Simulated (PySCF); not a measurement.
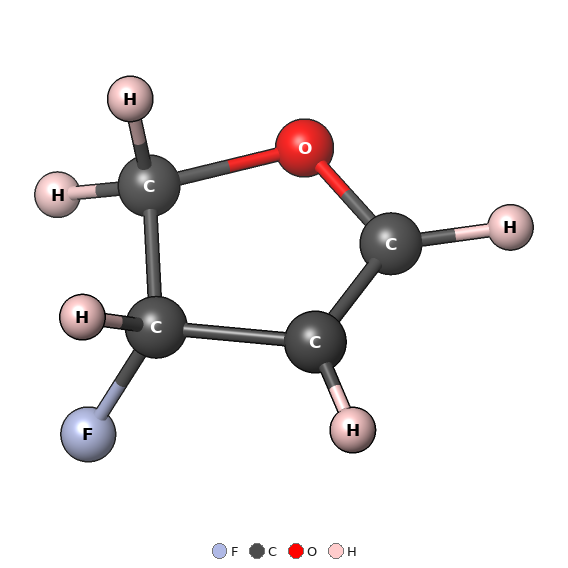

Geometry: a distorted geometry made from a computed GFN2-xTB structure, not a minimum. Properties computed with ωB97X-D/def2-SVPD, gas phase (PySCF 2.14.0). Excitations: vertical, linear response.

Give the lowest vertical singlet excitation at this level.

6.17 eV.

What is the mean static polarisability?

49.9 bohr³.

Estimate the dipole moment.

1.49 D.

Give the HOMO–LUMO gap at this level.

10.43 eV.

Timing: the TDDFT wB97X-D/def2-SVPD run behind this (11 atoms in its input) needed 16 s of wall time on one thread (processor not recorded).
